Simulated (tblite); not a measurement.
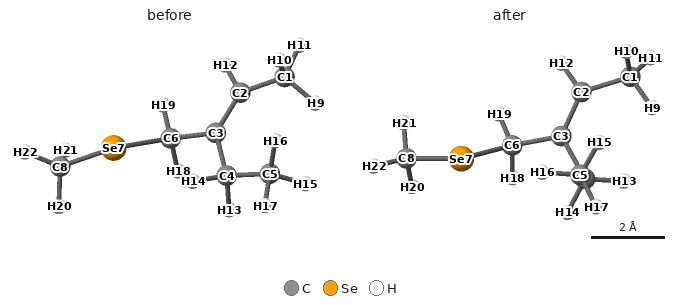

The structure of C$_{7}$H$_{14}$Se before (left) and after (right) a relaxation, at one scale.

A ball-and-stick model, seen at a tilt.

The calculation used GFN2-xTB geometry optimisation, gas phase in tblite. 

> What changed between the two?

After 279 geometry steps the energy has fallen by 0.895 eV. The atom that moves furthest after the best rigid fit is H16 (2.19 Å). By element the largest moves are H 2.19 Å, C 0.86 Å, Se 0.50 Å. Near-neighbour distances that change, for instance: C5–H17 1.158 → 1.088 Å, C4–C5 1.479 → 1.529 Å, C1–H11 1.139 → 1.090 Å, C6–Se7 1.947 → 1.996 Å. Bond angles that change, for instance: C6–Se7–C8 106.7° → 95.6°, C4–C5–H16 118.0° → 110.0°, C3–C4–C5 118.6° → 111.1°. Among other motions, groups turn about C3–C4 by about 80°, C1–C2 by about 35°, Se7–C8 by about 30°. The run took 3.6 s on 1 thread of Arm Neoverse N1 (shared host).
